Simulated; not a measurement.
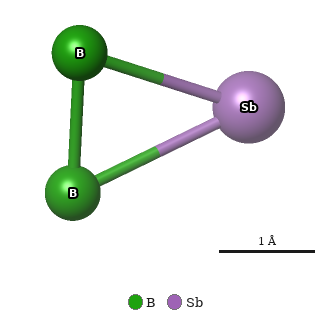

Fig. 1: The input geometry (ball-and-stick view, seen at a tilt). Sticks mark near contacts. Bond lengths as drawn: B–B 1.52 Å and B–Sb 2.09 to 2.13 Å.

B₂Sb (charge −1): single-point calculation

B₂Sb, charge −1, set up with RKS wB97X-D/STO-3G.

The geometry comes from this level: r2SCAN-D4/def2-TZVP.

Input file
```yaml
crystal:
  periodic: [false, false, false]
  atoms:
    - {symbol: B, position_ang: [-0.243059, 0.965027, 0.035878]}
    - {symbol: B, position_ang: [-0.963769, -0.375409, -0.058139]}
    - {symbol: Sb, position_ang: [1.157467, -0.592056, 0.046391]}
basis:
  gaussian: {orbitals: STO-3G}
total_charge: -1
hamiltonian: {xc: {name: wB97X-D}}
scf: {omitted_lower_state_checks: [starts]}
output: {forces: true}
```

Launched with:
```bash
dft run in.yaml --threads 2 --pin off --events-out ev --progress --plain --max-ram 4352MiB
```

Output
```
Error: YAML parse error: error: line 10 column 19: hamiltonian.xc: no functional is named "wB97X-D"; the names, which are not case-sensitive, are SVWN5, SPW92, PBE, PBE0, PBEsol, revPBE, revPBE0, RPBE, rPW86-PBE, HSE06, wPBEh, LC-wPBE, HISS, HF, BLYP, B3LYP, B3LYP5, BHLYP, CAM-B3LYP, r2SCAN, r2SCANh, r2SCAN0, r2SCAN50, B97, wB97, wB97X, wB97X-V, B97M-V, wB97M-V, B2PLYP, B2GP-PLYP, PBE0-DH, PBE-QIDH
  --> <input>:10:19
   |
 8 |   gaussian: {orbitals: STO-3G}
 9 | total_charge: -1
10 | hamiltonian: {xc: {name: wB97X-D}}
   |                   ^ hamiltonian.xc: no functional is named "wB97X-D"; the names, which are not case-sensitive, are SVWN5, SPW92, PBE, PBE0, PBEsol, revPBE, revPBE0, RPBE, rPW86-PBE, HSE06, wPBEh, LC-wPBE, HISS, HF, BLYP, B3LYP, B3LYP5, BHLYP, CAM-B3LYP, r2SCAN, r2SCANh, r2SCAN0, r2SCAN50, B97, wB97, wB97X, wB97X-V, B97M-V, wB97M-V, B2PLYP, B2GP-PLYP, PBE0-DH, PBE-QIDH
11 | scf: {omitted_lower_state_checks: [starts]}
12 | output: {forces: true}
   |
```

What the run reported

```json
{"quantity": "outcome", "value": "refused by the program"}
{"quantity": "hardware", "value": "2 threads of Intel Xeon, 54 GiB of memory available, shared host"}
```

Diagnosis

The input was spoiled on purpose: method. The program refused the input: “YAML parse error: error: line 10 column 19: hamiltonian.xc: no functional is named "wB97X-D" …”

The run behind this (3 atoms in its input) lasted 0.05 s of wall time on 2 threads of Intel Xeon 6975P-C. The machine was shared with other jobs. The program was a development build.
